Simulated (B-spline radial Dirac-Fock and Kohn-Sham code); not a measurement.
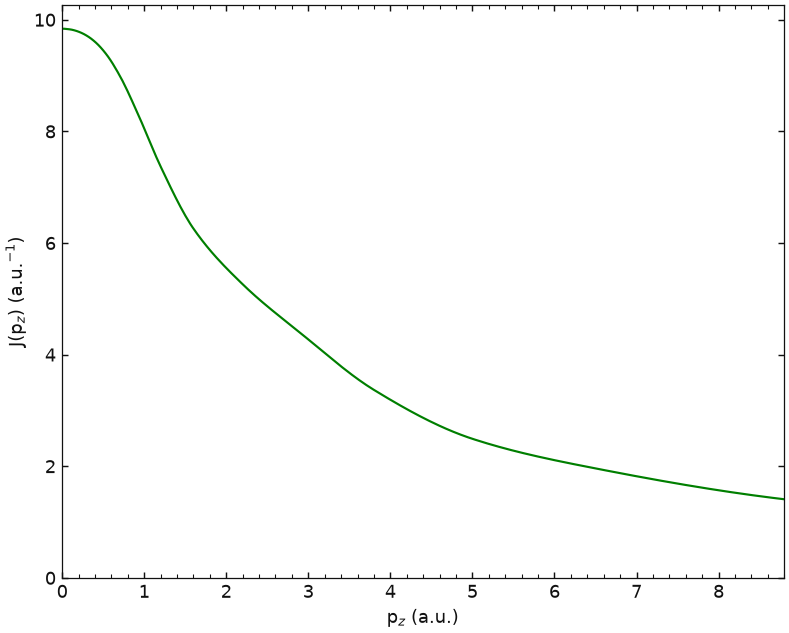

The total Compton profile J(pz). Species: the ion Bk³⁺ in the configuration [Rn] 5f6 6d2, which is not the ground configuration. Level of theory: the impulse approximation on the Dirac–Fock momentum density (average of configuration); calculated with a B-spline radial atomic code.

### What is the peak value?

J(0) = 9.84 a.u.⁻¹.

### What is the area under the whole profile, from −∞ to ∞?

94, the number of electrons.
